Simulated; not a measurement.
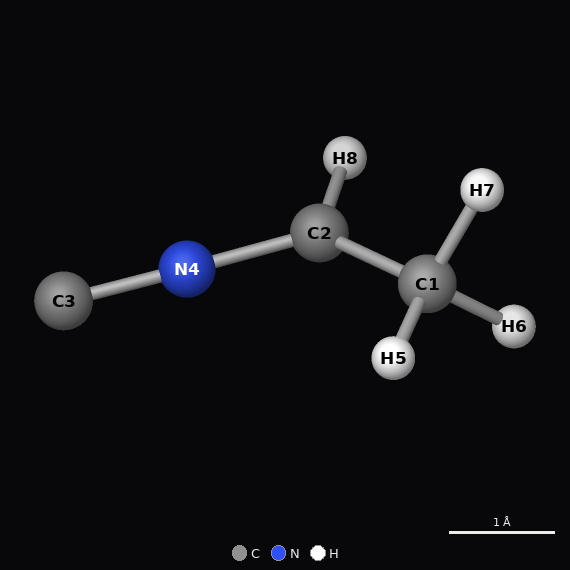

The atoms are numbered. State: charge +1, singlet. The computed structure is the end point of a PBE-D4/def2-SVP optimisation. No frequency run is at hand to confirm it as a minimum.

How are the neighbours of atom 4 arranged?

Answer. N4 has 2 neighbours (C2 at 1.32, C3 at 1.22 Å); the arrangement is linear.

What is the geometry at C2?

Answer. C2 has 3 neighbours (C1 at 1.44, N4 at 1.32, H8 at 1.11 Å); the arrangement is trigonal planar.

How are the neighbours of atom 1 arranged?

Answer. C1 has 4 neighbours (C2 at 1.44, H5 at 1.10, H6 at 1.12, H7 at 1.13 Å); the arrangement is tetrahedral.

Time and hardware: the run behind this (8 atoms in its input) took 20 s of wall time on 2 threads of Arm Neoverse V2. The host was shared, so the time is rough. The program was a development build.
